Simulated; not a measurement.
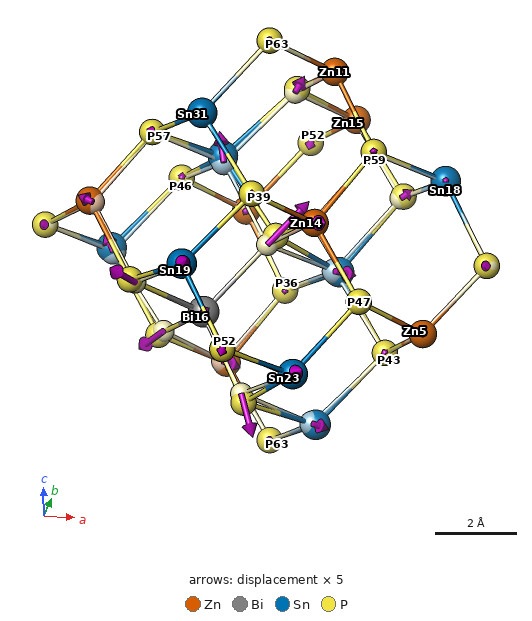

This is a relaxation of a defect cell of composition Zn₁₅BiSn₁₆P₃₂ (cell charge +3). The starting structure is drawn faded, the final one solid; purple arrows show the displacements, 5 times their true length.

A ball-and-stick model of the atoms within 5.8 Å of the atom that moves most (axes of the cell of the calculation (origin shifted)), seen from a free direction.

Computed with an electronic-structure code, DFT, PBEsol, PAW, plane waves. Set-up: plane-wave cutoff 420 eV; k-point mesh 1 × 1 × 1; mesh shifted by (0.25, 0.25, 0.25); no spin polarisation; atoms relaxed in a fixed cell; force threshold 0.03 eV/Å; at most 80 steps.

### What did the optimiser do to the structure, and how much energy did it gain?

Over 4 geometry steps the energy falls by 2.264 eV per cell of the calculation. The largest force component goes from 2.1 to 0.021 eV/Å. A P atom moves most: 0.31 Å along [1 1 1]. By element the largest moves are P 0.31 Å, Sn 0.17 Å, Zn 0.16 Å, Bi 0.05 Å. The cell doesn't change. Near-neighbour distances that change, for instance: Bi–P 2.363 → 2.625 Å, Bi–P 2.381 → 2.615 Å, P–Sn 2.481 → 2.576 Å, P–Sn 2.568 → 2.501 Å. Among the angles between lasting bonds that change: P–Zn–P 111.7° → 100.7°, P–Sn–P 111.5° → 103.1°, Zn–P–Bi 115.1° → 107.0°.

Limits of the set-up: the cell is charged, on a uniform background, and energies carry no finite-size correction.

The PBEsol relaxation behind this (64 atoms in its input) took 8.3 s of wall time on one NVIDIA GB300 GPU, with 8 threads of Arm Neoverse V2. The command was `dft run in.yaml --threads 8 --pin off --max-ram 118750MiB --runs-dir r --events-out ev --progress --plain --backend cuda --devices 0,`. The host was shared with other jobs. The program was a development build.
